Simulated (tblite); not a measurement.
## Molecular dynamics, with input and output: C3H3F5 (part 1 of 2)

C3H3F5, computed with GFN2-xTB Langevin dynamics, gas phase (tblite 0.8.0).

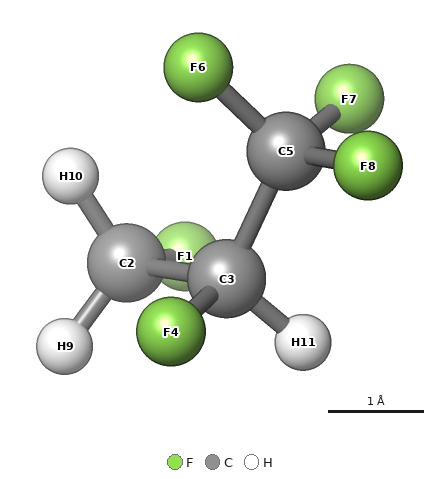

The starting structure (ball-and-stick view, seen at a tilt; atoms are numbered from 1 in the order of the input). Bond lengths as drawn: C–C 1.53 to 1.54 Å, C–F 1.33 to 1.37 Å and C–H 1.09 to 1.10 Å.

**The input**
```
{"job": {"dt": 1.5, "steps": 8000, "equilibration": 400, "friction": 0.005, "h_mass": 4.0, "temperature": 600, "xc": "GFN2-xTB", "basis": "xTB", "kind": "md"}, "charge": 0, "multiplicity": 1}
F      1.878799    -0.745763    -0.650632
C      1.260819    -0.085545     0.367599
C      0.002292     0.609390    -0.161776
F     -0.328420     1.638223     0.673863
C     -1.202924    -0.343389    -0.243794
F     -1.469651    -0.916171     0.933491
F     -0.974430    -1.326052    -1.118462
F     -2.307330     0.290267    -0.639381
H      1.953774     0.673979     0.745029
H      1.026205    -0.813283     1.151275
H      0.182564     1.029024    -1.161066
```

The first line tells a small driver script what to run in tblite; the rest is the geometry in Å.

Run on 1 CPU thread, shared host.

Launch command:
```bash
OMP_NUM_THREADS=1 python <driver script> task.json out
```

**The program's output**
```
t/fs     T/K   E - E0/eV
     0.0    483.7    -0.0000
   525.0    616.6     0.9254
  1050.0    783.2     0.8364
  1575.0    550.3     0.7550
  2100.0    513.3     0.8021
  2625.0    678.0     0.7010
  3150.0    510.8     1.1229
  3675.0    366.6     0.6926
  4200.0    476.0     0.7429
  4725.0    444.8     0.7217
  5250.0    376.4     0.6182
  5775.0    526.2     0.7259
  6300.0    388.9     0.6796
  6825.0    385.1     0.5421
  7350.0    756.9     0.8282
  7875.0    822.5     0.8184
  8400.0    518.2     0.7201
  8925.0    516.4     0.4427
  9450.0    716.8     0.6693
  9975.0    575.8     0.6010
 10500.0    400.9     0.7572
 11025.0    481.8     0.4401
 11550.0    542.3     0.4966
 12075.0    587.2     0.6565
 12600.0    617.2     0.9861
```

**Trajectory as extended XYZ (Å, eV, eV/Å), 25 frames, from step=0 to step=8400**
```
11
Properties=species:S:1:pos:R:3:forces:R:3 step=0 time_fs=0.0 energy=-860.21306 temperature=483.7
F     1.8788   -0.7458   -0.6506   -0.0010   0.0010   0.0020
C     1.2608   -0.0855    0.3676    0.0020  -0.0010   0.0010
C     0.0023    0.6094   -0.1618   -0.0010   0.0000   0.0000
F    -0.3284    1.6382    0.6739    0.0000   0.0000   0.0000
C    -1.2029   -0.3434   -0.2438    0.0000  -0.0010  -0.0010
F    -1.4697   -0.9162    0.9335    0.0000   0.0010   0.0000
F    -0.9744   -1.3261   -1.1185    0.0000   0.0010   0.0000
F    -2.3073    0.2903   -0.6394    0.0000   0.0000   0.0010
H     1.9538    0.6740    0.7450   -0.0010  -0.0010   0.0000
H     1.0262   -0.8133    1.1513    0.0010   0.0010  -0.0010
H     0.1826    1.0290   -1.1611   -0.0010   0.0000   0.0000
11
Properties=species:S:1:pos:R:3:forces:R:3 step=350 time_fs=525.0 energy=-859.28765 temperature=616.6
F     1.0830   -1.4734   -0.9211   -0.0720   0.9510  -0.0380
C     1.6832   -0.2509   -1.0227   -0.5000   1.8280  -1.5920
C     0.7686    1.0252   -1.3626   -0.7230   0.5170   0.2250
F     1.3999    2.1952   -0.7699   -1.2660  -2.1310  -0.4990
C    -0.7849    0.9021   -0.8989    2.3380   2.8790  -1.0390
F    -0.8482    1.0123    0.3828   -0.2560   0.0450   1.8640
F    -1.4223   -0.1219   -1.2895   -0.5900  -2.3550  -0.7830
F    -1.4840    1.9499   -1.4360    0.4170   0.0440   0.1740
H     2.2651   -0.2185   -2.0041    0.3200  -0.7000   1.6970
H     2.1358    0.0354   -0.0569    0.3500  -0.5410  -0.5790
H     0.7501    1.3232   -2.4400   -0.0170  -0.5370   0.5710
11
Properties=species:S:1:pos:R:3:forces:R:3 step=700 time_fs=1050.0 energy=-859.37661 temperature=783.2
F     0.0065   -1.6543   -2.3595    0.7050   0.9430   0.0290
C     0.4801   -0.7865   -1.3690    0.9250  -0.9440  -2.0880
C     0.6751    0.7456   -1.7717   -0.3650  -3.4950   2.4520
F     1.5246    1.0521   -0.7487    0.2210   1.3370  -0.0540
C    -0.6812    1.3972   -1.6657   -1.8830   2.2780  -1.2690
F    -1.3306    1.7069   -0.4932    1.3190  -1.2720  -1.0710
F    -1.5754    0.6907   -2.4461    0.9400   0.7350   1.0400
F    -0.6042    2.6497   -2.2522   -0.0570  -0.8890   0.1360
H     1.4496   -1.1981   -1.0136   -0.2530   0.3040  -0.4800
H    -0.2208   -0.9719   -0.6317   -1.4650   0.3870   1.9210
H     1.1964    0.7768   -2.7084   -0.0870   0.6160  -0.6150
11
Properties=species:S:1:pos:R:3:forces:R:3 step=1050 time_fs=1575.0 energy=-859.45807 temperature=550.3
F     1.5140   -0.7751   -0.9839   -0.6540  -0.4460  -0.9150
C     0.3636   -0.5887   -1.8037    1.9250  -1.1260   0.5700
C    -0.0966    0.7495   -1.3688   -1.3290   0.2190  -1.4030
F    -0.6680    0.5758   -0.1634   -0.6970   0.4090   0.8780
C    -1.3577    1.1984   -2.3205    3.0340   0.3870   0.0510
F    -2.1925    0.2247   -2.1413   -1.2940  -0.5350  -0.5990
F    -1.1591    1.4558   -3.6877    0.0600  -0.9420   1.8120
F    -1.7892    2.3219   -1.8431   -1.0290   1.1440   0.3840
H    -0.3064   -1.4308   -1.5619    0.1280   0.4130  -0.1860
H     0.7100   -0.5716   -2.8358    0.0320  -0.2630  -0.0990
H     0.7791    1.3685   -1.1926   -0.1760   0.7400  -0.4920
11
Properties=species:S:1:pos:R:3:forces:R:3 step=1400 time_fs=2100.0 energy=-859.41095 temperature=513.3
F     3.4189   -0.5523   -2.4683    0.7520   0.0620  -0.1690
C     2.1992   -0.8585   -2.0360   -1.7410  -0.6950   0.8700
C     1.6029    0.3275   -1.2420    0.1760   1.1800   0.5750
F     1.2689   -0.0183    0.0449    0.2940  -0.2520  -0.1130
C     0.3958    1.1260   -1.7655    1.1220   0.2810  -4.0120
F    -0.3614    1.7977   -0.9452    0.2200  -0.7340  -0.4750
F    -0.2390    0.3171   -2.6758   -0.6860   0.8610   1.1910
F     0.9530    2.1269   -2.7398   -0.9250  -1.4390   2.0390
H     2.1888   -1.7535   -1.3799    0.6410   0.4640   0.2970
H     1.5972   -1.2373   -2.8579   -0.2480   0.6230  -0.6320
H     2.3614    1.1313   -1.2151    0.3970  -0.3510   0.4290
11
Properties=species:S:1:pos:R:3:forces:R:3 step=1750 time_fs=2625.0 energy=-859.51209 temperature=678.0
F     2.6465    2.1857   -3.0881   -1.0860  -1.5440   1.4320
C     1.9398    1.1182   -2.3191    1.5750   1.7790  -1.9220
C     1.4753    1.7347   -0.9949   -0.4320  -1.2510  -1.0450
F     1.6514    0.7751   -0.0093   -0.6440   0.6650  -0.4030
C     0.0242    2.3058   -1.0505    1.1100   1.5510  -0.4700
F    -0.0988    3.3586   -0.1989    0.0870  -0.4650  -0.5260
F    -0.7833    1.3938   -0.6299   -1.5050  -0.5900  -0.4740
F    -0.2783    2.8756   -2.3272    0.2570  -1.5290   2.1630
H     2.7482    0.3614   -2.2114   -0.7530   0.3250   0.2150
H     1.1731    0.8468   -3.0596    0.0320  -0.2170   0.5950
H     2.0694    2.5615   -0.7511    1.3580   1.2760   0.4340
11
Properties=species:S:1:pos:R:3:forces:R:3 step=2100 time_fs=3150.0 energy=-859.09013 temperature=510.8
F     0.6048    3.3410   -4.5912    0.8380  -1.7760   2.3230
C     1.1059    2.6513   -3.3973    0.7310  -0.0690  -1.1270
C     1.1886    3.6275   -2.2375   -1.5150   2.1810  -2.4910
F     2.3833    3.4886   -1.6356   -0.4210  -0.1270   0.9680
C    -0.1619    3.5648   -1.3957   -0.7760  -0.1570   0.5920
F    -0.0574    4.3519   -0.3132   -0.2750  -0.4730  -0.6120
F    -0.5739    2.2942   -0.9119    1.1360   1.9800  -1.0420
F    -1.2737    4.0022   -2.1299    2.1230  -0.6250   0.9550
H     2.1524    2.3019   -3.5371   -0.2460   0.5850  -0.7970
H     0.6375    1.7025   -3.1198   -1.0310   0.3900  -0.6030
H     1.2702    4.7060   -2.8485   -0.5660  -1.9080   1.8340
11
Properties=species:S:1:pos:R:3:forces:R:3 step=2450 time_fs=3675.0 energy=-859.52044 temperature=366.6
F     0.2794    1.9376   -5.2175   -0.1080  -0.6340  -3.5550
C     0.4776    2.1466   -3.9624   -0.8020   0.1160   2.9860
C     0.2164    3.6206   -3.6995   -0.8540   1.2830   1.7760
F     1.3548    4.3913   -3.6460   -0.4630  -0.3730  -0.4930
C    -0.5030    3.9654   -2.2699    4.2390   0.4160  -0.7560
F    -0.6131    5.3206   -2.0529   -0.1840  -1.9970  -0.2860
F     0.5167    3.4993   -1.3905   -1.8050   0.6760  -0.3250
F    -1.5899    3.3211   -2.0675   -1.0140  -0.2270   0.4450
H     1.4614    1.7998   -3.6808    0.4080   0.0520   0.2390
H    -0.3254    1.5558   -3.4692    0.4140   0.1000   0.3940
H    -0.4849    3.9356   -4.4681    0.1690   0.5880  -0.4240
11
Properties=species:S:1:pos:R:3:forces:R:3 step=2800 time_fs=4200.0 energy=-859.47019 temperature=476.0
F    -0.7791    0.8804   -5.8522   -0.3010   0.2750  -0.2200
C    -0.6126    1.3505   -4.5750   -5.6410  -0.1660  -0.3330
C    -1.0600    2.8259   -4.4722   -0.4590  -0.4690   0.0830
F    -0.1684    3.5643   -5.1860   -0.4700   0.3950  -0.1070
C    -0.9982    3.3029   -2.9810   -0.5450   0.9550  -1.8120
F    -1.0921    4.6810   -2.9039    0.2950  -1.6630   0.1710
F     0.2114    2.9080   -2.5906   -0.6020   0.2670   1.4380
F    -2.0885    2.8243   -2.3246    1.4830   0.0950   0.1030
H     0.3541    1.2026   -4.4086    3.9350  -0.5980   1.4300
H    -1.4169    0.7696   -3.9717    1.5740   0.4540  -0.4110
H    -2.1216    2.8896   -4.8098    0.7310   0.4550  -0.3410
11
Properties=species:S:1:pos:R:3:forces:R:3 step=3150 time_fs=4725.0 energy=-859.49134 temperature=444.8
F     1.1769    0.7500   -4.5135    1.3190  -0.5680   0.0440
C     0.8616    2.0153   -4.1591    1.2350   0.8010   0.8030
C    -0.6058    2.0184   -4.2560   -2.9110  -0.1570   0.3420
F    -1.1804    2.6959   -5.2891    0.3820   0.5640  -0.3990
C    -1.3904    2.6347   -2.9405    1.2990  -1.9890  -0.6540
F    -2.1233    3.6700   -3.2546   -0.5290  -0.2420  -0.0160
F    -0.5661    3.0313   -1.9621    0.2620   0.0860  -0.2020
F    -2.0670    1.5947   -2.3848   -0.3890   0.8540  -0.3270
H     1.4637    2.7197   -4.7428   -0.4650  -0.0630  -0.6160
H     1.1852    2.2532   -3.1227   -0.0560  -0.6980  -0.1480
H    -0.8737    0.9196   -4.5377   -0.1490   1.4110   1.1710
11
Properties=species:S:1:pos:R:3:forces:R:3 step=3500 time_fs=5250.0 energy=-859.59485 temperature=376.4
F     2.0605    3.2422   -4.4859    0.7650   0.0900  -0.0220
C     0.8672    3.8178   -4.2325    0.0360   0.0350   0.5450
C    -0.2111    2.8140   -4.6140    0.5280  -1.0200   1.4750
F    -0.4648    2.7676   -5.9289   -0.7020   0.5950  -0.4770
C    -1.3780    3.2062   -3.6440   -0.8910   0.5950  -2.1200
F    -1.5164    4.5506   -3.3852   -0.3450  -0.2080  -1.6110
F    -1.1734    2.8138   -2.4607    1.1830  -2.1030   3.0550
F    -2.5424    2.6471   -4.0028   -0.1190   0.6440  -0.3660
H     0.7805    4.7346   -4.8261    0.0620  -0.0040   0.1230
H     0.8052    4.0143   -3.1230    0.2580  -0.0060  -0.9560
H     0.1859    1.7395   -4.4143   -0.7740   1.3820   0.3550
11
Properties=species:S:1:pos:R:3:forces:R:3 step=3850 time_fs=5775.0 energy=-859.48711 temperature=526.2
F     2.6318    1.9932   -4.0989   -0.9720   0.8760  -0.2510
C     1.7624    3.0953   -4.2910   -0.4930  -1.5420   0.3500
C     0.8387    2.8380   -5.4720   -2.1040   0.4500   0.4890
F     1.0821    3.2186   -6.7490    0.8270   0.4870   0.1450
C    -0.7118    3.4325   -5.1621    4.3380  -0.3420   0.6280
F    -0.8215    4.7523   -5.0397    0.1900  -0.0060  -0.1270
F    -1.0581    2.8841   -4.0286   -0.7740  -0.3690   1.5660
F    -1.4537    2.9841   -6.0743   -2.1390  -0.6240  -2.3160
H     2.4106    3.9170   -4.3756    0.5950   1.3010  -0.0260
H     1.0557    3.1039   -3.4168    1.0180   0.1490  -0.3360
H     0.7576    1.7523   -5.4982   -0.4850  -0.3800  -0.1230
11
Properties=species:S:1:pos:R:3:forces:R:3 step=4200 time_fs=6300.0 energy=-859.53343 temperature=388.9
F     1.6391    2.1679   -5.5900   -0.6530  -1.7690  -0.3090
C     2.0049    3.3029   -6.1549    1.5120   3.0070   1.4710
C     0.8069    4.0433   -6.7714    0.8380  -0.5920  -1.8680
F     1.1299    5.2299   -7.5182   -0.2760  -1.8590   1.4310
C    -0.3443    4.2892   -5.8575   -0.2960  -0.7130   1.2340
F    -0.0554    4.9753   -4.7827    0.5050   0.6910   1.1160
F    -0.9380    3.1419   -5.3834    0.5950   0.4480  -0.6080
F    -1.2606    4.9423   -6.4908   -1.4900   0.8250  -0.8910
H     2.8727    3.1601   -6.8876   -1.1500   0.1990   0.9900
H     2.2638    3.9024   -5.1887    0.5400  -0.2400  -1.6220
H     0.3728    3.3130   -7.4523   -0.1240   0.0020  -0.9460
11
Properties=species:S:1:pos:R:3:forces:R:3 step=4550 time_fs=6825.0 energy=-859.67094 temperature=385.1
F     1.5759    1.8682   -6.8595    0.2330  -1.2490  -0.4030
C     2.2352    2.8080   -6.1745    0.3540   1.8870  -0.1110
C     1.3349    4.0294   -6.3335   -1.0990   0.5160  -0.9740
F     1.9805    5.2104   -6.4987    0.7740   0.2100   0.4830
C     0.1799    4.2737   -5.3539    1.0220   2.7190   0.4260
F     0.6406    4.1237   -4.1103   -0.6270  -0.2140   0.2330
F    -0.9239    3.6140   -5.5563   -0.0760  -0.2160   0.1070
F    -0.1338    5.6793   -5.4542    0.0990  -2.2280   0.1950
H     3.1896    3.1429   -6.6715   -0.5430  -0.8870   0.3730
H     2.3494    2.5140   -5.1444    0.2740  -0.2880   0.3720
H     0.8490    3.8976   -7.2939   -0.4100  -0.2490  -0.7000
```

The tblite run behind this (11 atoms in its input) took 42 s of wall time on one thread of Intel Xeon at 2.8 GHz, with a peak memory of 0.49 GiB. The machine was shared with other jobs.
